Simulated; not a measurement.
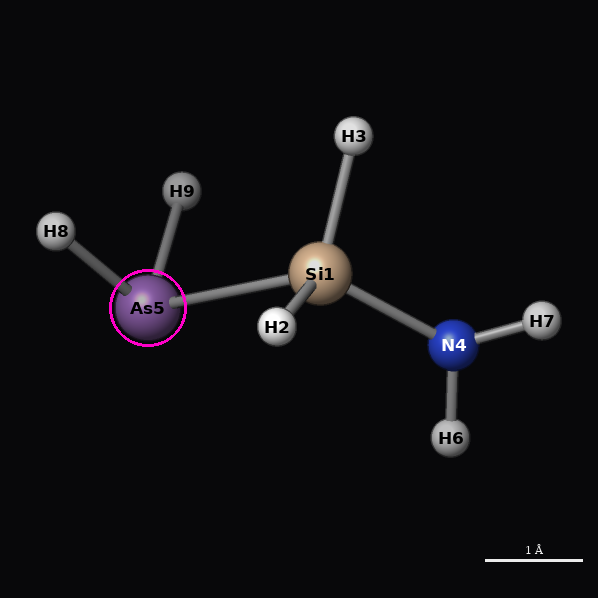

Orthographic view. Depth is shown by fading: the farther an atom, the more it takes the colour of the background. Computed geometry: PBE0-D4/def2-TZVP optimisation.

> Name the neighbours of the circled atom.

The circled atom is As5; it is bonded to Si1, H8, H9.

> Which atom is farthest from the viewer?

H9, 1.8 Å behind the mean position.

> Which two atoms are farthest apart in space?

H7 and H8, 5.15 Å.

> Of Si1 and As5, which is nearer the viewer?

Si1; the bond to As5 points away from the viewer, so it looks shorter than its 2.36 Å.

A run of the PBE0-D4/def2-TZVP relaxation behind this (9 atoms in its input) needed 8.5 s on 8 threads of Arm Neoverse V1. The host was shared with other jobs. The program was a development build.
